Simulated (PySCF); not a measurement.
C₃H₇S (SMILES CC(C)[S-]) (charge −1)

The calculation's input:

```
{"job": {"kind": "nmr", "xc": "PBE0", "basis": "pcSseg-1"}, "charge": -1, "multiplicity": 1}
C     -1.150631    -0.554958     0.051830
C     -0.119667     0.547141    -0.190327
C      1.293925    -0.010129    -0.026700
S     -0.402064     1.973205     0.897804
H     -1.082381    -0.887940     1.102176
H     -1.017550    -1.436138    -0.614081
H     -2.165207    -0.151107    -0.088802
H     -0.222370     0.854707    -1.254875
H      1.440077    -0.317496     1.023276
H      1.503906    -0.879030    -0.688724
H      2.030863     0.781574    -0.232607
```

Command:

```sh
OMP_NUM_THREADS=1 python probes_run.py task.json out
```

Geometry: PBE0-D3(BJ)/def2-SVP.

Level of theory: PBE0/pcSseg-1, SCF density, gas phase, non-relativistic in PySCF.

What can the converged electron density and electron localisation function tell about the bonding?

Answer. C–C (1.53 Å): the density is about 1.6 e/Å³ at the midpoint; the ELF peaks at about 0.95 between the atoms (a covalent bond).
C–H (1.10 Å): ρ at the midpoint is about 1.9 e/Å³; the ELF climbs to about 1 towards the hydrogen, as it does in any bond to H (an ordinary covalent bond to hydrogen).

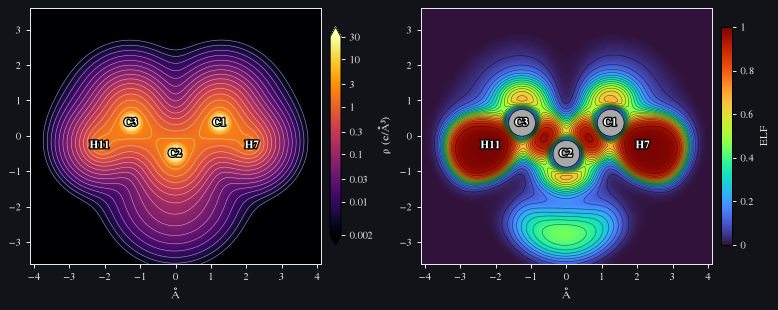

Computed electron density and electron localisation function on the plane of atoms C2, C1 and H7, in this order. Grey discs cover the atomic cores in the ELF map. 

Time and hardware: the PBE0/pcSseg-1 NMR shielding run behind this (11 atoms in its input) needed 14 s on one thread of Intel Xeon Platinum 8175M, with a peak memory of 0.52 GiB. The host was shared, so the time is rough.
